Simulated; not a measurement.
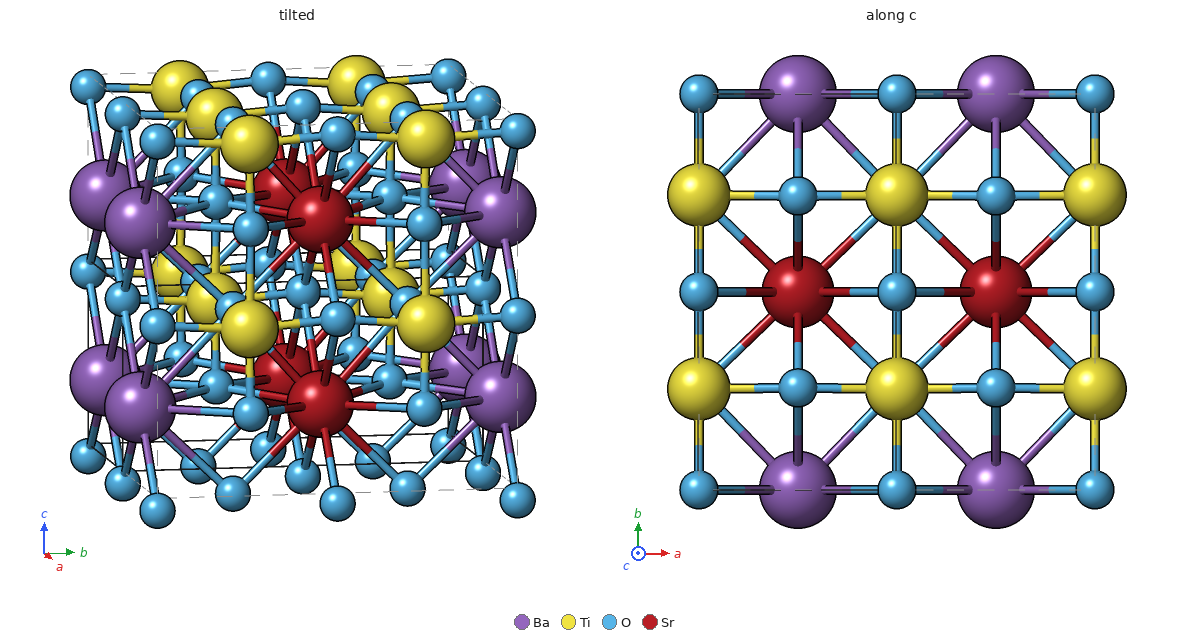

Ball-and-stick representation of a periodic structure, projected slightly off an axis and along the c axis. One conventional unit cell is drawn solid; the view covers 2×1×2 cells.

BaSrTi2O6, space group Pmm2 (No. 25), a = 3.94 Å, b = 7.88 Å, c = 4.01 Å, α = 90.00°, β = 90.00°, γ = 90.00°.

The calculation used difference of finished runs, DFT, r2SCAN, plane waves, PAW, with plane waves up to 500 eV.

Is the electronic structure metallic or gapped?

Answer. A semiconductor at this level, with a gap of 2.26 eV.

Starting structure: a structure type filled with these elements by a generator (whether the compound takes this form wasn't checked). Earlier steps of the study may have refined or changed the cell and positions. It was run through an electronic-structure code as a DFT input.
